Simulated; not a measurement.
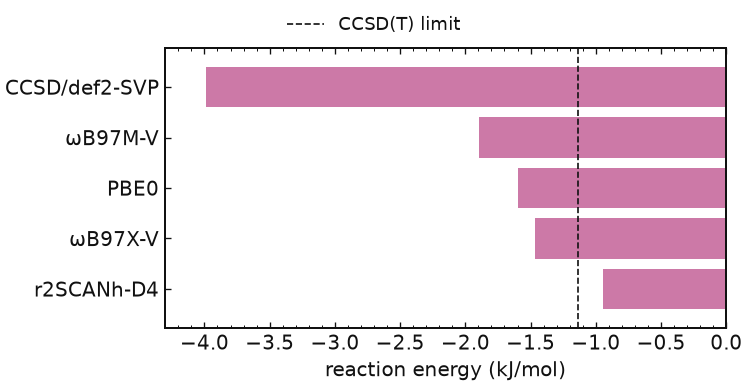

Electronic reaction energy of C₂H₆BClO₂ (COB(Cl)OC) + NH₃ (N) → C₂H₈BNO₂ (COB(N)OC) + HCl (Cl) (SMILES in brackets) at several levels (functionals in def2-TZVPP unless a basis is named), isolated molecules at PBE0-D4 triple-zeta geometries, minima by their frequencies, no zero-point or thermal terms. The line is frozen-core CCSD(T) at the basis limit (MP2 extrapolated from triple and quadruple zeta, plus CCSD(T) less MP2 in a smaller set). No dispersion term is added to PBE0. The distance of CCSD/def2-SVP to the limit includes basis error.

Question: What do zero-point energy and temperature add?

Answer: Zero-point change −5.6 kJ/mol; at 298.15 K and 1 bar the CCSD(T) limit plus thermal terms gives an enthalpy of reaction of −7.1 and a free energy of −3.9 kJ/mol (harmonic PBE0-D4 modes, ideal gas).

Question: Give the values.

Answer:
```csv
level,kJ/mol,less CCSD(T) limit
CCSD/def2-SVP,−4.0,−2.9
ωB97M-V,−1.9,−0.8
PBE0,−1.6,−0.5
ωB97X-V,−1.5,−0.3
r2SCANh-D4,−0.9,0.2
CCSD(T) limit,−1.1,0.0
```

Note: one conformer of each flexible molecule.
